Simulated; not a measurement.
# Structure of CSeS

CSeS (space group Pc, No. 7); a = 4.132 Å, b = 7.062 Å, c = 6.609 Å and β = 116.7°. This is the relaxed structure, by PBEsol.

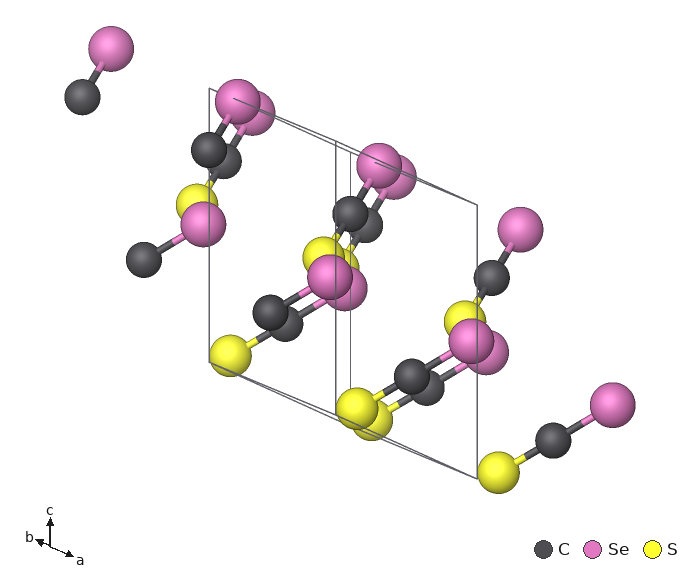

Thin lines mark the conventional cell. Atoms beyond the cell are drawn where they complete the neighbours of those inside.

Around each C lie one S and one Se, in a straight line, one at 1.56 Å and one at 1.70 Å. Each Se has one C neighbour, 1.70 Å away. Each S has one C neighbour, 1.56 Å away. The bonds drawn end within small groups of atoms, which aren't bound to one another.

The conventional cell holds 2 formula units in 172.3 Å³, which makes a density of 2.37 g/cm³. This arrangement was built for the calculation; it isn't taken from a measured crystal.

Measured cost: 4.3 min on 4 threads of Arm Neoverse V1, shared host (cell relaxation, PBEsol, CSeS, 6 atoms, k-mesh 6×4×4, cutoff 420 eV).
